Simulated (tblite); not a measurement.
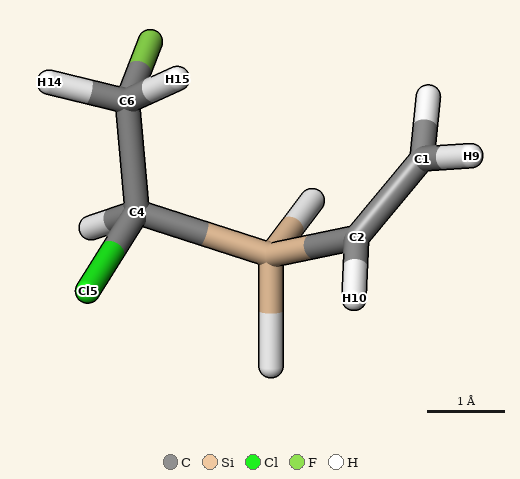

The input geometry (stick view, seen at a tilt; atoms are numbered from 1 in the order of the input).

Geometry relaxation of C4H8ClFSi (part 1 of 2)

The run: geometry relaxation of C4H8ClFSi. Method and program: GFN2-xTB geometry optimisation, gas phase (tblite 0.8.0).

## What the program printed
```
step      E/eV     max force
  0    -642.20423    2.316
  1    -642.28304    1.482
  2    -642.31564    0.403
  3    -642.32900    0.328
  4    -642.34523    0.258
  5    -642.35114    0.231
  6    -642.35564    0.171
  7    -642.35801    0.119
  8    -642.35983    0.125
  9    -642.36133    0.108
 10    -642.36280    0.089
 11    -642.36398    0.079
 12    -642.36489    0.081
 13    -642.36565    0.068
 14    -642.36640    0.076
 15    -642.36715    0.087
 16    -642.36783    0.068
 17    -642.36843    0.073
 18    -642.36906    0.067
 19    -642.36981    0.075
 20    -642.37068    0.079
 21    -642.37163    0.085
 22    -642.37264    0.084
 23    -642.37373    0.085
 24    -642.37489    0.091
 25    -642.37596    0.091
 26    -642.37684    0.085
 27    -642.37759    0.083
 28    -642.37823    0.069
 29    -642.37863    0.040
 30    -642.37886    0.036
 31    -642.37903    0.032
 32    -642.37918    0.037
 33    -642.37928    0.026
 34    -642.37934    0.017
 35    -642.37939    0.020
 36    -642.37945    0.028
 37    -642.37951    0.022
 38    -642.37955    0.018
 39    -642.37958    0.012
 40    -642.37960    0.013
 41    -642.37962    0.014
 42    -642.37964    0.011
 43    -642.37965    0.012
 44    -642.37967    0.011
 45    -642.37969    0.016
 46    -642.37972    0.016
 47    -642.37975    0.013
 48    -642.37977    0.012
 49    -642.37979    0.014
 50    -642.37982    0.017
 51    -642.37985    0.019
 52    -642.37989    0.016
 53    -642.37993    0.012
 54    -642.37996    0.012
 55    -642.37999    0.013
 56    -642.38003    0.019
 57    -642.38007    0.018
 58    -642.38012    0.015
 59    -642.38016    0.015
 60    -642.38021    0.016
 61    -642.38027    0.016
 62    -642.38033    0.015
 63    -642.38036    0.013
 64    -642.38038    0.011
 65    -642.38041    0.014
 66    -642.38046    0.021
 67    -642.38056    0.026
 68    -642.38069    0.029
 69    -642.38080    0.022
 70    -642.38087    0.017
 71    -642.38092    0.016
 72    -642.38098    0.018
 73    -642.38105    0.020
 74    -642.38111    0.021
 75    -642.38116    0.017
 76    -642.38120    0.016
 77    -642.38124    0.017
 78    -642.38128    0.016
 79    -642.38131    0.010
 80    -642.38132    0.009
```

## Trajectory as extended XYZ (Å, eV, eV/Å), 32 of the 81 frames kept, from step=0 to step=80
```
15
Properties=species:S:1:pos:R:3:forces:R:3 step=0 energy=-642.20423
C     1.5814   -1.1410    1.5175   -1.4710   0.1730   0.1740
C     0.2422   -1.0225    1.3544    1.8080   0.0460   1.4460
Si   -0.6526   -1.0040   -0.2353   -0.4990  -1.6260  -1.0410
C    -1.0702    0.7307   -0.8328   -0.2130   0.2790   0.2680
Cl   -2.1930    1.4621    0.3741    0.2440   0.0110  -0.2010
C     0.1244    1.6359   -1.0297   -0.0590   0.4260   0.1980
F     0.8657    1.1843   -2.0836    0.1510  -0.1640  -0.0610
H     2.2617   -1.2253    0.6813   -0.1730   0.0160   0.1230
H     2.0187   -1.1521    2.5129   -0.0240  -0.0260  -0.3030
H    -0.3988   -0.9470    2.2404    0.4360  -0.0100  -0.1410
H     0.1510   -1.7126   -1.2586   -0.1090   0.2900   0.0600
H    -1.9107   -1.7984   -0.0743    0.2820   0.4250  -0.0710
H    -1.6268    0.6481   -1.7565   -0.1520   0.2320  -0.2720
H    -0.1813    2.6541   -1.2807   -0.1110   0.1780  -0.0940
H     0.7838    1.6958   -0.1510   -0.1090  -0.2510  -0.0870
15
Properties=species:S:1:pos:R:3:forces:R:3 step=3 energy=-642.32900
C     1.5721   -1.1383    1.5271   -0.2740   0.0520   0.0270
C     0.2589   -1.0183    1.3766    0.1060  -0.0190  -0.0610
Si   -0.6590   -1.0558   -0.2541    0.1140  -0.0950   0.0430
C    -1.0767    0.7324   -0.8268    0.0380  -0.2030  -0.0620
Cl   -2.1837    1.4640    0.3676    0.0880   0.0520  -0.0220
C     0.1211    1.6473   -1.0266   -0.0910  -0.0150  -0.0210
F     0.8688    1.1793   -2.0812   -0.0180  -0.0210   0.1030
H     2.2486   -1.2242    0.6908   -0.0900  -0.0030   0.0190
H     2.0208   -1.1527    2.5040    0.1510   0.0150   0.1190
H    -0.3826   -0.9462    2.2444    0.1520   0.0460   0.2050
H     0.1521   -1.7049   -1.2646    0.1590  -0.0170  -0.2860
H    -1.9073   -1.7848   -0.0766   -0.2090   0.0320  -0.0110
H    -1.6314    0.6609   -1.7645   -0.0210   0.2040  -0.0100
H    -0.1863    2.6641   -1.2854   -0.0480   0.0930  -0.0520
H     0.7802    1.6851   -0.1525   -0.0570  -0.1200   0.0100
15
Properties=species:S:1:pos:R:3:forces:R:3 step=5 energy=-642.35114
C     1.5665   -1.1350    1.5353   -0.0380   0.0100   0.0220
C     0.2565   -1.0171    1.3768    0.0200  -0.0600   0.2100
Si   -0.6517   -1.0821   -0.2565   -0.0110   0.1890  -0.1330
C    -1.0764    0.7187   -0.8298    0.0460   0.0110  -0.0750
Cl   -2.1731    1.4683    0.3636    0.0560  -0.0170   0.0290
C     0.1134    1.6497   -1.0271   -0.0240  -0.0860   0.0270
F     0.8685    1.1760   -2.0725    0.0110   0.0070  -0.0050
H     2.2350   -1.2239    0.6972    0.0340  -0.0220  -0.0740
H     2.0318   -1.1514    2.5076    0.0280   0.0530   0.0510
H    -0.3648   -0.9421    2.2619    0.0420   0.0510   0.0540
H     0.1646   -1.7031   -1.2890    0.0750  -0.0030  -0.1460
H    -1.9220   -1.7770   -0.0785   -0.1190  -0.0010  -0.0210
H    -1.6348    0.6812   -1.7680   -0.0170   0.0380   0.0140
H    -0.1918    2.6737   -1.2908   -0.0020  -0.1610   0.0350
H     0.7739    1.6720   -0.1522   -0.1010  -0.0090   0.0120
15
Properties=species:S:1:pos:R:3:forces:R:3 step=8 energy=-642.35983
C     1.5662   -1.1335    1.5404    0.0310  -0.0110  -0.0160
C     0.2548   -1.0222    1.3875   -0.0220  -0.0130  -0.0530
Si   -0.6489   -1.0809   -0.2657    0.0120  -0.0470   0.0450
C    -1.0754    0.7155   -0.8366   -0.0530   0.0060   0.0030
Cl   -2.1625    1.4676    0.3653    0.0360  -0.0280   0.0460
C     0.1104    1.6422   -1.0266    0.0440  -0.0390  -0.0200
F     0.8707    1.1747   -2.0701    0.0500  -0.0190  -0.0230
H     2.2305   -1.2259    0.6954   -0.0100  -0.0190   0.0170
H     2.0385   -1.1449    2.5122   -0.0080   0.0530  -0.0290
H    -0.3563   -0.9350    2.2778   -0.0210   0.0260   0.0150
H     0.1745   -1.6999   -1.3103   -0.0510   0.0810   0.0370
H    -1.9347   -1.7706   -0.0830    0.0790   0.0770  -0.0590
H    -1.6389    0.6927   -1.7700   -0.0410  -0.0120  -0.0380
H    -0.1953    2.6625   -1.2896   -0.0210  -0.0430   0.0110
H     0.7619    1.6656   -0.1485   -0.0240  -0.0130   0.0650
15
Properties=species:S:1:pos:R:3:forces:R:3 step=10 energy=-642.36280
C     1.5672   -1.1339    1.5406   -0.0550   0.0040  -0.0160
C     0.2539   -1.0260    1.3904    0.0020   0.0260  -0.0450
Si   -0.6476   -1.0797   -0.2672    0.0360  -0.0250   0.0770
C    -1.0786    0.7154   -0.8399    0.0050  -0.0810  -0.0110
Cl   -2.1554    1.4644    0.3706    0.0200  -0.0070   0.0420
C     0.1128    1.6350   -1.0276   -0.0170  -0.0040   0.0030
F     0.8760    1.1730   -2.0716    0.0350  -0.0270   0.0400
H     2.2295   -1.2287    0.6946   -0.0090  -0.0240   0.0180
H     2.0400   -1.1372    2.5119    0.0010   0.0420  -0.0280
H    -0.3553   -0.9297    2.2841    0.0150   0.0030  -0.0630
H     0.1742   -1.6920   -1.3156   -0.0330   0.0650   0.0350
H    -1.9337   -1.7624   -0.0898    0.0260   0.0320  -0.0450
H    -1.6440    0.6952   -1.7734   -0.0270  -0.0060   0.0010
H    -0.1979    2.6520   -1.2874   -0.0040   0.0480  -0.0240
H     0.7544    1.6626   -0.1417    0.0060  -0.0460   0.0140
15
Properties=species:S:1:pos:R:3:forces:R:3 step=13 energy=-642.36565
C     1.5650   -1.1335    1.5396    0.0200   0.0170  -0.0030
C     0.2527   -1.0262    1.3901    0.0160   0.0330   0.0130
Si   -0.6439   -1.0806   -0.2630   -0.0330   0.0330  -0.0400
C    -1.0806    0.7083   -0.8437    0.0160   0.0230   0.0130
Cl   -2.1453    1.4599    0.3795    0.0260  -0.0240   0.0040
C     0.1124    1.6283   -1.0277   -0.0250   0.0150   0.0140
F     0.8844    1.1683   -2.0669    0.0040  -0.0160   0.0660
H     2.2273   -1.2344    0.6954    0.0060  -0.0260  -0.0190
H     2.0413   -1.1249    2.5085   -0.0030   0.0260   0.0020
H    -0.3533   -0.9241    2.2835   -0.0230   0.0110  -0.0260
H     0.1717   -1.6778   -1.3179    0.0340   0.0020  -0.0140
H    -1.9318   -1.7521   -0.1011   -0.0520  -0.0380  -0.0100
H    -1.6516    0.6964   -1.7752   -0.0040  -0.0290   0.0480
H    -0.2001    2.6463   -1.2881    0.0290   0.0040  -0.0160
H     0.7471    1.6540   -0.1350   -0.0100  -0.0310  -0.0320
15
Properties=species:S:1:pos:R:3:forces:R:3 step=15 energy=-642.36715
C     1.5649   -1.1318    1.5384    0.0450   0.0190  -0.0050
C     0.2533   -1.0227    1.3893   -0.0080   0.0130  -0.0230
Si   -0.6441   -1.0790   -0.2626   -0.0440  -0.0280  -0.0570
C    -1.0802    0.7053   -0.8445   -0.0310   0.0730   0.0360
Cl   -2.1377    1.4554    0.3853    0.0010  -0.0150   0.0160
C     0.1098    1.6262   -1.0265    0.0300   0.0060  -0.0030
F     0.8897    1.1639   -2.0579    0.0080  -0.0230   0.0020
H     2.2264   -1.2401    0.6946    0.0070  -0.0160  -0.0210
H     2.0418   -1.1157    2.5065    0.0020   0.0150   0.0140
H    -0.3542   -0.9201    2.2799   -0.0350   0.0310   0.0180
H     0.1730   -1.6693   -1.3197    0.0410  -0.0150  -0.0170
H    -1.9349   -1.7498   -0.1085   -0.0230  -0.0310  -0.0030
H    -1.6563    0.6943   -1.7718   -0.0100  -0.0260   0.0210
H    -0.1987    2.6450   -1.2903    0.0270  -0.0140  -0.0020
H     0.7428    1.6461   -0.1340   -0.0090   0.0130   0.0230
15
Properties=species:S:1:pos:R:3:forces:R:3 step=18 energy=-642.36906
C     1.5666   -1.1268    1.5357   -0.0450   0.0090  -0.0120
C     0.2536   -1.0172    1.3856   -0.0150  -0.0160  -0.0260
Si   -0.6483   -1.0801   -0.2683    0.0260  -0.0380   0.0090
C    -1.0828    0.7078   -0.8418    0.0000  -0.0400   0.0060
Cl   -2.1292    1.4488    0.3967   -0.0410   0.0290   0.0450
C     0.1103    1.6234   -1.0250    0.0190  -0.0180   0.0110
F     0.8976    1.1545   -2.0469   -0.0060  -0.0290  -0.0260
H     2.2264   -1.2493    0.6912   -0.0090   0.0080   0.0160
H     2.0427   -1.1014    2.5052   -0.0070   0.0090  -0.0250
H    -0.3584   -0.9102    2.2755    0.0270   0.0400  -0.0330
H     0.1796   -1.6602   -1.3241    0.0130  -0.0190  -0.0030
H    -1.9416   -1.7511   -0.1189    0.0170  -0.0190  -0.0040
H    -1.6643    0.6892   -1.7650   -0.0150   0.0310   0.0010
H    -0.1928    2.6418   -1.2936    0.0310   0.0040  -0.0040
H     0.7363    1.6387   -0.1283    0.0060   0.0480   0.0470
15
Properties=species:S:1:pos:R:3:forces:R:3 step=21 energy=-642.37163
C     1.5635   -1.1185    1.5297   -0.0240  -0.0260  -0.0120
C     0.2506   -1.0125    1.3755    0.0010  -0.0180   0.0190
Si   -0.6510   -1.0893   -0.2769    0.0280   0.0380   0.0000
C    -1.0870    0.7069   -0.8351    0.0280  -0.0400   0.0040
Cl   -2.1252    1.4446    0.4186    0.0240  -0.0010  -0.0350
C     0.1143    1.6171   -1.0203   -0.0490  -0.0200   0.0370
F     0.9059    1.1364   -2.0358   -0.0410  -0.0120   0.0630
H     2.2244   -1.2598    0.6891   -0.0110   0.0180   0.0030
H     2.0416   -1.0809    2.4985   -0.0340   0.0200  -0.0350
H    -0.3603   -0.8885    2.2638    0.0170   0.0370  -0.0310
H     0.1919   -1.6534   -1.3304   -0.0170  -0.0260   0.0040
H    -1.9469   -1.7582   -0.1328    0.0460  -0.0240  -0.0090
H    -1.6772    0.6882   -1.7541    0.0150   0.0760   0.0350
H    -0.1780    2.6372   -1.2986    0.0150  -0.0380   0.0000
H     0.7289    1.6387   -0.1132    0.0040   0.0160  -0.0430
15
Properties=species:S:1:pos:R:3:forces:R:3 step=23 energy=-642.37373
C     1.5589   -1.1140    1.5235    0.0460  -0.0310  -0.0070
C     0.2475   -1.0103    1.3673   -0.0060   0.0050   0.0080
Si   -0.6503   -1.0951   -0.2834   -0.0100   0.0210  -0.0320
C    -1.0888    0.7025   -0.8289   -0.0190   0.0570   0.0280
Cl   -2.1202    1.4413    0.4342    0.0530  -0.0310  -0.0590
C     0.1142    1.6099   -1.0135   -0.0170   0.0050   0.0150
F     0.9093    1.1197   -2.0217   -0.0200  -0.0290   0.0650
H     2.2216   -1.2667    0.6879    0.0050   0.0040  -0.0420
H     2.0377   -1.0621    2.4898   -0.0250   0.0210   0.0160
H    -0.3605   -0.8666    2.2518   -0.0370   0.0280   0.0320
H     0.2004   -1.6503   -1.3352   -0.0250  -0.0290   0.0000
H    -1.9464   -1.7661   -0.1452    0.0590  -0.0250  -0.0100
H    -1.6867    0.6947   -1.7425    0.0260   0.0590   0.0190
H    -0.1647    2.6304   -1.3028   -0.0440  -0.0360   0.0030
H     0.7235    1.6407   -0.1033    0.0140  -0.0190  -0.0360
15
Properties=species:S:1:pos:R:3:forces:R:3 step=26 energy=-642.37684
C     1.5545   -1.1094    1.5124    0.0050   0.0160   0.0050
C     0.2428   -1.0052    1.3559    0.0040   0.0430  -0.0040
Si   -0.6493   -1.1009   -0.2971    0.0060  -0.0030   0.0070
C    -1.0937    0.7014   -0.8168   -0.0080   0.0300  -0.0120
Cl   -2.1055    1.4322    0.4561   -0.0250   0.0110   0.0520
C     0.1132    1.5983   -1.0008    0.0440   0.0230  -0.0130
F     0.9148    1.0867   -1.9911    0.0300  -0.0500  -0.0100
H     2.2176   -1.2792    0.6798   -0.0110  -0.0180  -0.0170
H     2.0290   -1.0270    2.4781    0.0110  -0.0040   0.0200
H    -0.3649   -0.8271    2.2355   -0.0120  -0.0080   0.0090
H     0.2108   -1.6472   -1.3442   -0.0230  -0.0240  -0.0180
H    -1.9388   -1.7818   -0.1684    0.0210  -0.0370  -0.0060
H    -1.7001    0.7127   -1.7226    0.0100   0.0220  -0.0470
H    -0.1507    2.6150   -1.3095   -0.0810   0.0250  -0.0060
H     0.7159    1.6396   -0.0891    0.0290  -0.0250   0.0380
15
Properties=species:S:1:pos:R:3:forces:R:3 step=28 energy=-642.37823
C     1.5538   -1.1076    1.5088   -0.0350   0.0360   0.0090
C     0.2416   -1.0002    1.3523    0.0150   0.0360   0.0030
Si   -0.6487   -1.1021   -0.3021    0.0130   0.0210   0.0180
C    -1.0958    0.7045   -0.8129    0.0210  -0.0300  -0.0280
Cl   -2.1024    1.4299    0.4653   -0.0320   0.0200   0.0580
C     0.1155    1.5967   -0.9968    0.0050  -0.0040   0.0030
F     0.9173    1.0714   -1.9804    0.0170  -0.0010  -0.0090
H     2.2156   -1.2839    0.6751   -0.0270  -0.0140   0.0290
H     2.0259   -1.0164    2.4758    0.0220  -0.0170  -0.0130
H    -0.3679   -0.8141    2.2308    0.0250  -0.0170  -0.0250
H     0.2115   -1.6504   -1.3480   -0.0220  -0.0100  -0.0180
H    -1.9324   -1.7919   -0.1758   -0.0030  -0.0340  -0.0020
H    -1.7023    0.7225   -1.7189    0.0090   0.0130  -0.0310
H    -0.1530    2.6111   -1.3120   -0.0110   0.0020  -0.0050
H     0.7169    1.6383   -0.0831    0.0040   0.0000   0.0110
15
Properties=species:S:1:pos:R:3:forces:R:3 step=31 energy=-642.37903
C     1.5523   -1.1038    1.5084    0.0120   0.0100   0.0050
C     0.2414   -0.9944    1.3502   -0.0070   0.0140  -0.0050
Si   -0.6479   -1.1017   -0.3034   -0.0140  -0.0020  -0.0090
C    -1.0960    0.7049   -0.8124   -0.0150   0.0060   0.0100
Cl   -2.1035    1.4303    0.4725    0.0200  -0.0170  -0.0190
C     0.1169    1.5959   -0.9948   -0.0100  -0.0110   0.0020
F     0.9192    1.0654   -1.9763    0.0010   0.0270   0.0070
H     2.2122   -1.2867    0.6754   -0.0040  -0.0050   0.0070
H     2.0265   -1.0142    2.4741    0.0140  -0.0090   0.0000
H    -0.3678   -0.8099    2.2276   -0.0060   0.0050   0.0070
H     0.2091   -1.6538   -1.3511   -0.0220   0.0040  -0.0050
H    -1.9286   -1.8002   -0.1786    0.0120  -0.0130   0.0010
H    -1.7014    0.7288   -1.7199    0.0080   0.0010   0.0050
H    -0.1549    2.6092   -1.3133    0.0250  -0.0190   0.0020
H     0.7180    1.6384   -0.0803   -0.0130   0.0080  -0.0100
15
Properties=species:S:1:pos:R:3:forces:R:3 step=34 energy=-642.37934
C     1.5515   -1.1000    1.5076    0.0020  -0.0100  -0.0020
C     0.2407   -0.9894    1.3480    0.0010  -0.0010   0.0050
Si   -0.6490   -1.1022   -0.3058    0.0000  -0.0090   0.0070
C    -1.0978    0.7045   -0.8109    0.0040  -0.0020  -0.0060
Cl   -2.1000    1.4275    0.4775    0.0030  -0.0060  -0.0080
C     0.1166    1.5928   -0.9926    0.0070   0.0070  -0.0020
F     0.9220    1.0622   -1.9708    0.0060   0.0010  -0.0040
H     2.2099   -1.2905    0.6757    0.0080   0.0040  -0.0090
H     2.0282   -1.0099    2.4721   -0.0010  -0.0020   0.0040
H    -0.3685   -0.8033    2.2249   -0.0090   0.0140   0.0050
H     0.2067   -1.6530   -1.3547   -0.0130   0.0030  -0.0090
H    -1.9261   -1.8064   -0.1827    0.0020  -0.0110   0.0060
H    -1.7027    0.7324   -1.7181   -0.0090  -0.0030  -0.0010
H    -0.1512    2.6050   -1.3146    0.0020   0.0140   0.0000
H     0.7154    1.6383   -0.0775   -0.0030  -0.0010   0.0130
15
Properties=species:S:1:pos:R:3:forces:R:3 step=36 energy=-642.37945
C     1.5518   -1.1000    1.5077   -0.0100  -0.0070  -0.0010
C     0.2407   -0.9881    1.3484    0.0060  -0.0050   0.0100
Si   -0.6495   -1.1026   -0.3056    0.0080   0.0040   0.0100
C    -1.0979    0.7046   -0.8113    0.0180  -0.0130  -0.0170
Cl   -2.0991    1.4263    0.4767   -0.0110   0.0050   0.0090
C     0.1170    1.5930   -0.9925    0.0030   0.0070   0.0000
F     0.9229    1.0631   -1.9707    0.0060  -0.0020   0.0000
H     2.2101   -1.2906    0.6753   -0.0010   0.0050   0.0020
H     2.0289   -1.0106    2.4724   -0.0060  -0.0010  -0.0060
H    -0.3695   -0.8016    2.2255    0.0080   0.0110  -0.0110
H     0.2038   -1.6531   -1.3562   -0.0060   0.0000  -0.0100
H    -1.9250   -1.8090   -0.1822   -0.0060  -0.0090   0.0080
H    -1.7029    0.7328   -1.7184   -0.0070  -0.0050  -0.0020
H    -0.1505    2.6053   -1.3146   -0.0010   0.0120   0.0020
H     0.7147    1.6385   -0.0766   -0.0020  -0.0030   0.0060
15
Properties=species:S:1:pos:R:3:forces:R:3 step=39 energy=-642.37958
C     1.5517   -1.1006    1.5079    0.0000  -0.0010   0.0000
C     0.2409   -0.9870    1.3490   -0.0010  -0.0050  -0.0060
Si   -0.6496   -1.1033   -0.3046   -0.0010   0.0030  -0.0060
C    -1.0967    0.7038   -0.8128   -0.0040   0.0050   0.0030
Cl   -2.0989    1.4253    0.4763   -0.0020   0.0010   0.0000
C     0.1176    1.5937   -0.9924   -0.0020  -0.0010  -0.0010
F     0.9247    1.0642   -1.9701    0.0070   0.0030   0.0080
H     2.2100   -1.2903    0.6752   -0.0050  -0.0010   0.0030
H     2.0293   -1.0115    2.4722   -0.0040   0.0010  -0.0010
H    -0.3698   -0.7982    2.2251    0.0100   0.0060  -0.0030
H     0.1997   -1.6532   -1.3591   -0.0010  -0.0010  -0.0030
H    -1.9238   -1.8132   -0.1806    0.0030   0.0040   0.0090
H    -1.7035    0.7328   -1.7189    0.0050  -0.0080  -0.0020
H    -0.1493    2.6067   -1.3143   -0.0020  -0.0030   0.0050
H     0.7135    1.6387   -0.0749   -0.0020  -0.0030  -0.0060
15
Properties=species:S:1:pos:R:3:forces:R:3 step=41 energy=-642.37962
C     1.5513   -1.1006    1.5076    0.0050   0.0000  -0.0020
C     0.2407   -0.9870    1.3483   -0.0030   0.0020  -0.0100
Si   -0.6496   -1.1034   -0.3052   -0.0040  -0.0040  -0.0080
C    -1.0967    0.7036   -0.8128   -0.0110   0.0050   0.0080
Cl   -2.0987    1.4248    0.4773    0.0020  -0.0020  -0.0080
C     0.1176    1.5935   -0.9921   -0.0010  -0.0020   0.0020
F     0.9262    1.0637   -1.9683    0.0040   0.0030   0.0030
H     2.2094   -1.2908    0.6752    0.0030  -0.0060  -0.0040
H     2.0287   -1.0104    2.4716   -0.0010   0.0020   0.0060
H    -0.3690   -0.7953    2.2240   -0.0010   0.0030   0.0050
H     0.1989   -1.6529   -1.3606   -0.0010  -0.0010  -0.0010
H    -1.9234   -1.8144   -0.1801    0.0050   0.0070   0.0080
H    -1.7040    0.7323   -1.7185    0.0050  -0.0040  -0.0030
H    -0.1486    2.6066   -1.3140   -0.0040  -0.0020   0.0020
H     0.7126    1.6383   -0.0743    0.0010   0.0000   0.0020
```

Time and hardware: the GFN2-xTB geometry optimisation behind this (15 atoms in its input) needed 0.9 s (wall time) on one thread of Arm Neoverse N1, with a peak memory of 0.18 GiB. The host was shared, so the time is rough.
